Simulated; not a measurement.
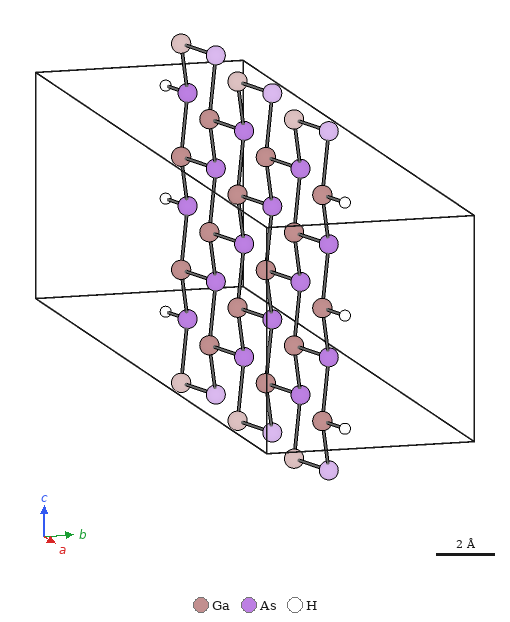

The starting structure (ball-and-stick view of the 2 repeat of the cell, with the vacuum cut short, seen slightly off an axis; neighbours outside the cell are drawn fainter). An atom can appear more than once, as a periodic image.

## Ga3As3H: geometry relaxation

- system: Ga3As3H (14 atoms in the cell)
- method: DFT PBE, scalar-relativistic, plane waves, PAW

The run did not end well. It belongs to a series of runs on one base structure; here: zigzag ribbon, 6 formula units a period, edges capped with H, edge spins parallel.

## The input
```yaml
crystal:
  lattice:
    - [30.7, 0.0, 0.0]
    - [0.0, 9.9, 0.0]
    - [0.0, 0.0, 4.0437978329]
  atoms:
    - { symbol: Ga, position: [0.2330399975, 0.4707564456, 0.5] }
    - { symbol: Ga, position: [0.3471126897, 0.4707564456, 1.0] }
    - { symbol: Ga, position: [0.461185382, 0.4707564456, 0.5] }
    - { symbol: Ga, position: [0.5752580742, 0.4707564456, 0.0] }
    - { symbol: Ga, position: [0.6893307664, 0.4707564456, 0.5] }
    - { symbol: Ga, position: [0.8034034586, 0.4707564456, 0.0], spin: 1.0 }
    - { symbol: As, position: [0.1950157668, 0.5292435544, 1.0], spin: 1.0 }
    - { symbol: As, position: [0.309088459, 0.5292435544, 0.5] }
    - { symbol: As, position: [0.4231611512, 0.5292435544, 1.0] }
    - { symbol: As, position: [0.5372338434, 0.5292435544, 0.5] }
    - { symbol: As, position: [0.6513065357, 0.5292435544, 0.0] }
    - { symbol: As, position: [0.7653792279, 0.5292435544, 0.5] }
    - { symbol: H, position: [0.8530397812, 0.5089305907, 0.0] }
    - { symbol: H, position: [0.1469602188, 0.4922851464, 1.0] }
basis:
  ecutwfc: 420
kpoints:
  mp_grid: { grid: [1, 1, 13] }
hamiltonian:
  xc: pbe
scf:
  occupations: { method: gaussian, width: 0.05 }
  lower_state_search: "off"
output:
  forces: true
  stress: true
  eigenvalues: true
  populations: true
  write_density: true
  write_potential: true
  elf: true
  volumetric_format: npy
magnetization:
  spin_polarized: true
relax:
  adjacent_minimum: "off"
  f_tol: 0.02
  max_steps: 45
  cell: { fix: [a, b, alpha, beta, gamma], stress_tol: 0.03 }
```

Machine: 4 threads of Intel Xeon @ 2.50GHz (Skylake/Cascade Lake), 189 GiB of memory available, shared host.

Run as:
```bash
dft run input.yaml --threads 4 --pin off --max-ram 11264MiB --backend cpu --events-out ev --progress --plain --runs-dir out
```

## Output
```
Engine: dft, x86_64-unknown-linux-gnu
Pseudopotentials: kind: paw
Pseudopotential: Ga, paw, valence charge 13, recommended cutoff 420 eV (normal), Ga.paw
Pseudopotential: As, paw, valence charge 15, recommended cutoff 420 eV (normal), As.paw
Pseudopotential: H, paw, valence charge 1, recommended cutoff 420 eV (normal), H.paw
Functional definition: PBE
  parameter kappa = 0.804
  parameter beta = 0.06672455060314922
  exchange = pbe_x(kappa = kappa, mu = beta*pi^2/3)
  correlation = pbe_c(beta = beta)
Crystal: 14 atoms, lattice volume = 1229.031 Å³
Basis set: ecut = 420 eV, 24063 PW (Γ), exchange–correlation on 432×144×60 points (8 copies of the dense FFT grid, shifted against one another)
Bands: 104, of which v1, the nominal top of the filled ones, is band 85 counted from 1 (84 counted from 0)
Symmetry: 2 space group operations
Space group: Pm (ITA 6), of the structure as read, at distance tolerance 1.1e-4 Å
Magnetic group: BNS 6.18 (UNI 25), of the structure as read, at distance tolerance 1.1e-4 Å
k-points: 7 of 13
Non-local potential: Ga, projectors of the file, l = 0: 2, l = 1: 2, l = 2: 3, l = 3: 1
Non-local potential: As, projectors of the file, l = 0: 2, l = 1: 2, l = 2: 3, l = 3: 1
Non-local potential: H, projectors of the file, l = 0: 2, l = 1: 1
PAW form: soft (Blöchl's): semilocal exchange-correlation on the pseudo side does not see the compensation charge
PAW one-centre angular grid: Ga, 590 points (default); XC on 64 Gauss nodes
PAW one-centre angular grid: As, 590 points (default); XC on 64 Gauss nodes
PAW one-centre angular grid: H, 110 points (default); XC on 64 Gauss nodes
Initial density: superposition of atomic densities (neutral atoms: chi_scale 0, normalization atom)
Starting moments: Σ|m| = 2 μB on 2 of 14 sites
Initial wavefunctions: pseudopotential atomic-orbital guess
Functional: x = pbe(κ = 0.804, μ = 0.2195149727645171), c = pbe(β = 0.06672455060314922)
SCF iter   1: F=—  HF=-51867.110494 eV  |F-HF|=—  |Δ(HF+E_count)|=         —  Δρ=2.02e-2 (↑1.97e-2 ↓2.02e-2)  dr2=8.26e0  dr2_m=3.23e0  M=0.000 μB ∫|m|=0.183 μB  β_m=0.30  ethr=3.10e-3  ⟨swp⟩=7.6  Hψ=6166  notcnv=0  defer=13
preconditioner: auto → Resta (q_TF=auto, 1.962 Å⁻¹)  ε∞=1.7  [insulator: Δε(μ)=1.447 eV  Ē_g=13.511 eV  σ=0.050 eV  W_gap=1.00  n_scr=154 (ndim 8)  ℏωp=11.1 eV  f_vac=0.654  D(μ)=0.00/eV (n_scr^D=0)  ε∞_Penn≈1.7  vacuum switching on, ρ_ref=1.3e-2 e/Å³]
spin=Collinear: Resta preconditioning applied to the charge; magnetization (m = ρ↑ − ρ↓) channel mixes plain (no charge-response kernel on spin).
SCF iter   2: F=—  HF=-51865.559277 eV  |F-HF|=—  |Δ(HF+E_count)|=    1.55e0  Δρ=1.39e-2 (↑1.34e-2 ↓1.39e-2)  dr2=2.33e0  dr2_m=1.61e0  M=0.000 μB ∫|m|=0.148 μB  β_m=0.30  ethr=3.10e-3  ⟨swp⟩=3.0  Hψ=2017  notcnv=0  defer=172
SCF iter   3: F=—  HF=-51865.105095 eV  |F-HF|=—  |Δ(HF+E_count)|=   4.54e-1  Δρ=9.03e-3 (↑8.71e-3 ↓9.03e-3)  dr2=3.48e-1  dr2_m=7.99e-1  M=0.000 μB ∫|m|=0.118 μB  β_m=0.30  ethr=1.37e-3  ⟨swp⟩=3.0  Hψ=1749  notcnv=0  defer=172
SCF iter   4: F=—  HF=-51865.094764 eV  |F-HF|=—  |Δ(HF+E_count)|=   1.03e-2  Δρ=6.01e-3 (↑5.96e-3 ↓6.01e-3)  dr2=2.64e-2  dr2_m=3.97e-1  M=0.000 μB ∫|m|=0.092 μB  β_m=0.30  ethr=2.04e-4  ⟨swp⟩=3.1  Hψ=1869  notcnv=0  defer=170
SCF iter   5: F=—  HF=-51865.118161 eV  |F-HF|=—  |Δ(HF+E_count)|=   2.34e-2  Δρ=4.23e-3 (↑4.18e-3 ↓4.23e-3)  dr2=7.10e-3  dr2_m=1.97e-1  M=0.000 μB ∫|m|=0.072 μB  β_m=0.30  ethr=1.56e-5  ⟨swp⟩=1.4  Hψ=1625  notcnv=0  defer=170
SCF iter   6: F=—  HF=-51865.130689 eV  |F-HF|=—  |Δ(HF+E_count)|=   1.25e-2  Δρ=2.97e-3 (↑2.93e-3 ↓2.97e-3)  dr2=7.76e-4  dr2_m=9.80e-2  M=0.000 μB ∫|m|=0.056 μB  β_m=0.30  ethr=4.18e-6  ⟨swp⟩=2.0  Hψ=1743  notcnv=0  defer=170
Mixer restart at iter 6: flushing history
spin-set hold released at iteration 6 (site moments contracting): the magnetisation degrees of freedom join the quasi-Newton model from the next iteration; the mixer history was flushed
SCF iter   7: F=—  HF=-51865.136588 eV  |F-HF|=—  |Δ(HF+E_count)|=   5.90e-3  Δρ=2.10e-3 (↑2.07e-3 ↓2.10e-3)  dr2=3.28e-4  dr2_m=4.87e-2  M=0.000 μB ∫|m|=0.044 μB  β_m=0.65  ethr=4.57e-7  ⟨swp⟩=2.0  Hψ=2195  notcnv=0  defer=170
SCF iter   8: F=—  HF=-51865.143362 eV  |F-HF|=—  |Δ(HF+E_count)|=   6.77e-3  Δρ=7.75e-5 (↑7.75e-5 ↓6.60e-5)  dr2=2.73e-3  dr2_m=1.55e-5  M=0.000 μB ∫|m|=0.010 μB  β_m=0.48  ethr=1.93e-7  ⟨swp⟩=3.1  Hψ=2330  notcnv=0  defer=170
SCF iter   9: F=—  HF=-51865.142920 eV  |F-HF|=—  |Δ(HF+E_count)|=   4.41e-4  Δρ=4.04e-5 (↑3.86e-5 ↓4.04e-5)  dr2=1.07e-4  dr2_m=1.53e-5  M=0.000 μB ∫|m|=0.009 μB  β_m=0.48  ethr=1.93e-7  ⟨swp⟩=2.1  Hψ=2040  notcnv=0  defer=170
SCF iter  10: F=—  HF=-51865.142923 eV  |F-HF|=—  |Δ(HF+E_count)|=   2.51e-6  Δρ=2.50e-5 (↑2.50e-5 ↓2.45e-5)  dr2=2.72e-6  dr2_m=6.62e-6  M=0.000 μB ∫|m|=0.007 μB  β_m=0.68  ethr=6.27e-8  ⟨swp⟩=2.0  Hψ=1501  notcnv=0  defer=170
SCF iter  11: F=—  HF=-51865.143107 eV  |F-HF|=—  |Δ(HF+E_count)|=   1.85e-4  Δρ=1.23e-5 (↑1.20e-5 ↓1.23e-5)  dr2=1.29e-5  dr2_m=1.14e-6  M=0.000 μB ∫|m|=0.003 μB  β_m=0.58  ethr=1.60e-9  ⟨swp⟩=3.0  Hψ=2800  notcnv=0  defer=170
SCF iter  12: F=—  HF=-51865.143107 eV  |F-HF|=—  |Δ(HF+E_count)|=   2.06e-8  Δρ=4.06e-6 (↑4.06e-6 ↓4.06e-6)  dr2=7.95e-7  dr2_m=1.69e-7  M=0.000 μB ∫|m|=0.001 μB  β_m=0.55  ethr=1.60e-9  ⟨swp⟩=2.2  Hψ=2297  notcnv=0  defer=170
SCF iter  13: F=—  HF=-51865.143108 eV  |F-HF|=—  |Δ(HF+E_count)|=   1.90e-7  Δρ=2.69e-6 (↑2.63e-6 ↓2.69e-6)  dr2=1.59e-7  dr2_m=7.64e-8  M=0.000 μB ∫|m|=0.001 μB  β_m=0.62  ethr=4.68e-10  ⟨swp⟩=2.0  Hψ=1581  notcnv=0  defer=170
iter 14 did not close the SCF: its close was put off for a magnetic moment that had not settled (scf_convergence_deferred on its scf_iter line)
SCF iter  14: F=-51865.143108 eV  HF=-51865.143108 eV  |F-HF|=2.18e-8  |Δ(HF+E_count)|=   1.93e-7  Δρ=1.36e-6 (↑1.13e-6 ↓1.36e-6)  dr2=4.54e-8  dr2_m=1.47e-8  M=0.000 μB ∫|m|=0.000 μB  β_m=0.52  ethr=5.88e-11  ⟨swp⟩=19.9  Hψ=10957  notcnv=0
iter 15 did not close the SCF: its close was put off for a magnetic moment that had not settled (scf_convergence_deferred on its scf_iter line)
SCF iter  15: F=-51865.143108 eV  HF=-51865.143108 eV  |F-HF|=5.53e-10  |Δ(HF+E_count)|=   3.14e-8  Δρ=3.41e-7 (↑3.41e-7 ↓3.16e-7)  dr2=1.66e-9  dr2_m=1.07e-9  M=0.000 μB ∫|m|=0.000 μB  β_m=0.51  ethr=2.67e-11  ⟨swp⟩=7.0  Hψ=8923  notcnv=0
SCF iter  16: F=-51865.143108 eV  HF=-51865.143108 eV  |F-HF|=1.67e-10  |Δ(HF+E_count)|=   2.79e-9  Δρ=1.19e-7 (↑1.17e-7 ↓1.19e-7)  dr2=2.91e-10  dr2_m=1.26e-10  M=0.000 μB ∫|m|=0.000 μB  ethr=1.00e-12  ⟨swp⟩=5.1  Hψ=7763  notcnv=0
WARN: the starting moments were not kept: the SCF closed with an absolute magnetisation of 3.7e-5 μB, where they sum to 2 μB in size (2 sites). That is at most 0.1 of that sum. Measured as dr2_m measures the in/out step, that magnetisation stands 4.1e-11 eV from none, at or under the dr2_threshold of 1.0e-7 eV: it is no larger than a step whose dr2_m would equal this threshold. The system may hold no moment; this SCF shows only that its start led to no more than that. To try another start: raise the starting moments (crystal.atoms[].spin, magnetization.per_species, magnetization.initial_magnetization, or on a non-collinear deck that types none of these the spinor_matrix: blocks that start its atoms; where the total moment is fixed, keep their sum and leave initial_magnetization as it is; typed ones take the place of any that the run laid by itself, positive ones on a crystal's lanthanoids without a Hubbard term where scf.initial_density.shell_occupations: [] is typed) or, if the notice of its spin-set hold's release reads "site moments contracting" or "site moments show no strong build", lengthen the hold (scf.mixing.spin_hold: { on: { confirm: 4 } }). Each may lead to a state that holds a moment. A second SCF, from the converged charge density, with the starting moments and any scf.initial_density.shell_occupations laid on it anew, would have followed, and was not run: the deck does not ask for one (magnetization.retry_lost_moments is false, the default). To let it run, set magnetization.retry_lost_moments: true and run the deck again, where that key's refused combinations let it; where memory then withholds it, that run's warning says so.
SCF 1 converged in 16 iterations: F = -51865.143108 eV  dr2 = 2.91e-10
  greatest PAW one-centre occupation: 0.999 electrons in one spin orbital (limit 2), on the As atom at site 6 (counted from 0), in its partial waves of l = 2
relax step   1: F+E_penalty+E_count = -51865.14310791 eV  Δ(F+E_penalty+E_count) = +0.000e0 eV  max|allowed force component| = 6.101e-1 eV/Å  Δτ_max = 0.0000 Å  P = -0.055 GPa  Ω = 1229.031 Å³  fix = [a, b, alpha, beta, gamma]  reactions: a -0.098, b +0.014 GPa; gamma -0.031 GPa/rad  (16 SCF iters, dr2 threshold 1.00e-7 eV, accepted)
Crystal: 14 atoms, lattice volume = 1228.977 Å³
Initial density: handed on by an earlier stage of this run
Starting moments: Σ|m| = 2 μB on 2 of 14 sites; this step starts from the density that it was given
Initial wavefunctions: those handed on with the density
iter 1 solved again at ethr=6.53e-5 eV; its pass at ethr=3.10e-3 eV (dr2=1.11e-1 eV) is discarded
SCF iter   1: F=—  HF=-51865.038290 eV  |F-HF|=—  |Δ(HF+E_count)|=         —  Δρ=6.52e-3 (↑5.72e-3 ↓6.52e-3)  dr2=1.12e-1  dr2_m=3.90e-1  M=0.000 μB ∫|m|=0.076 μB  β_m=0.30  ethr=6.53e-5  ⟨swp⟩=3.9  Hψ=5682  notcnv=0
preconditioner: auto → Resta (q_TF=auto, 1.962 Å⁻¹)  ε∞=1.7  [insulator: Δε(μ)=1.561 eV  Ē_g=13.688 eV  σ=0.050 eV  W_gap=1.00  n_scr=154 (ndim 8)  ℏωp=11.1 eV  f_vac=0.681  D(μ)=0.00/eV (n_scr^D=0)  ε∞_Penn≈1.7  vacuum switching on, ρ_ref=1.4e-2 e/Å³]
spin=Collinear: Resta preconditioning applied to the charge; magnetization (m = ρ↑ − ρ↓) channel mixes plain (no charge-response kernel on spin).
SCF iter   2: F=—  HF=-51865.183116 eV  |F-HF|=—  |Δ(HF+E_count)|=   1.45e-1  Δρ=4.60e-3 (↑4.03e-3 ↓4.60e-3)  dr2=4.31e-2  dr2_m=1.95e-1  M=0.000 μB ∫|m|=0.059 μB  β_m=0.62  ethr=6.53e-5  ⟨swp⟩=3.9  Hψ=2147  notcnv=0
SCF iter   3: F=—  HF=-51865.362969 eV  |F-HF|=—  |Δ(HF+E_count)|=   1.80e-1  Δρ=7.48e-4 (↑6.80e-4 ↓7.48e-4)  dr2=1.78e-1  dr2_m=2.14e-3  M=0.000 μB ∫|m|=0.016 μB  β_m=0.46  ethr=2.54e-5  ⟨swp⟩=5.6  Hψ=3155  notcnv=0  defer=2
SCF iter   4: F=—  HF=-51865.333452 eV  |F-HF|=—  |Δ(HF+E_count)|=   2.95e-2  Δρ=1.83e-4 (↑1.37e-4 ↓1.83e-4)  dr2=2.37e-3  dr2_m=1.93e-4  M=0.000 μB ∫|m|=0.011 μB  β_m=0.43  ethr=2.54e-5  ⟨swp⟩=3.1  Hψ=2045  notcnv=0  defer=144
SCF iter   5: F=—  HF=-51865.333223 eV  |F-HF|=—  |Δ(HF+E_count)|=   2.29e-4  Δρ=1.03e-4 (↑7.85e-5 ↓1.03e-4)  dr2=2.51e-4  dr2_m=6.60e-5  M=0.000 μB ∫|m|=0.008 μB  β_m=0.50  ethr=1.40e-6  ⟨swp⟩=2.0  Hψ=1606  notcnv=0  defer=168
SCF iter   6: F=—  HF=-51865.333189 eV  |F-HF|=—  |Δ(HF+E_count)|=   3.39e-5  Δρ=4.05e-5 (↑3.81e-5 ↓4.05e-5)  dr2=9.73e-5  dr2_m=1.27e-5  M=0.000 μB ∫|m|=0.004 μB  β_m=0.47  ethr=1.48e-7  ⟨swp⟩=2.0  Hψ=2078  notcnv=0  defer=168
SCF iter   7: F=—  HF=-51865.333189 eV  |F-HF|=—  |Δ(HF+E_count)|=   2.25e-7  Δρ=1.81e-5 (↑1.78e-5 ↓1.81e-5)  dr2=1.02e-5  dr2_m=3.04e-6  M=0.000 μB ∫|m|=0.003 μB  β_m=0.49  ethr=5.72e-8  ⟨swp⟩=2.0  Hψ=1665  notcnv=0  defer=168
SCF iter   8: F=—  HF=-51865.333193 eV  |F-HF|=—  |Δ(HF+E_count)|=   3.95e-6  Δρ=9.24e-6 (↑9.24e-6 ↓9.10e-6)  dr2=3.60e-6  dr2_m=7.89e-7  M=0.000 μB ∫|m|=0.002 μB  β_m=0.48  ethr=5.99e-9  ⟨swp⟩=2.0  Hψ=1791  notcnv=0  defer=167
```

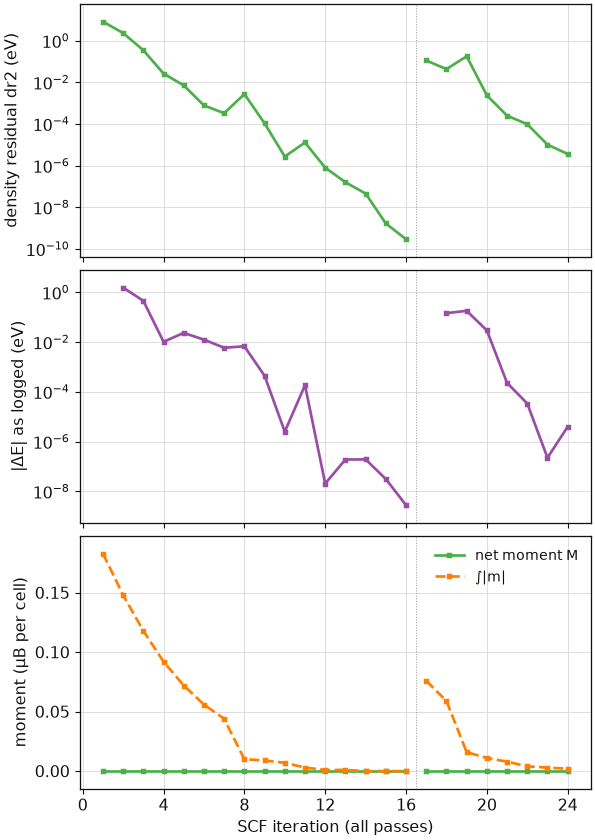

Convergence of the self-consistent field: density residual dr2, size of the energy change and magnetic moment against the SCF iteration. Dotted lines part the SCF passes that the log prints in full. The net moment stays at 0.0 μB per cell, and ∫|m| falls to zero.

## Outcome

- outcome: stopped at the time limit
- wall time: 6.8 min (CPU time 25 min)
- peak memory: 3.4 GiB

The run was cut off by its time limit, so the output is incomplete. The program warns: some starting moments were not kept.
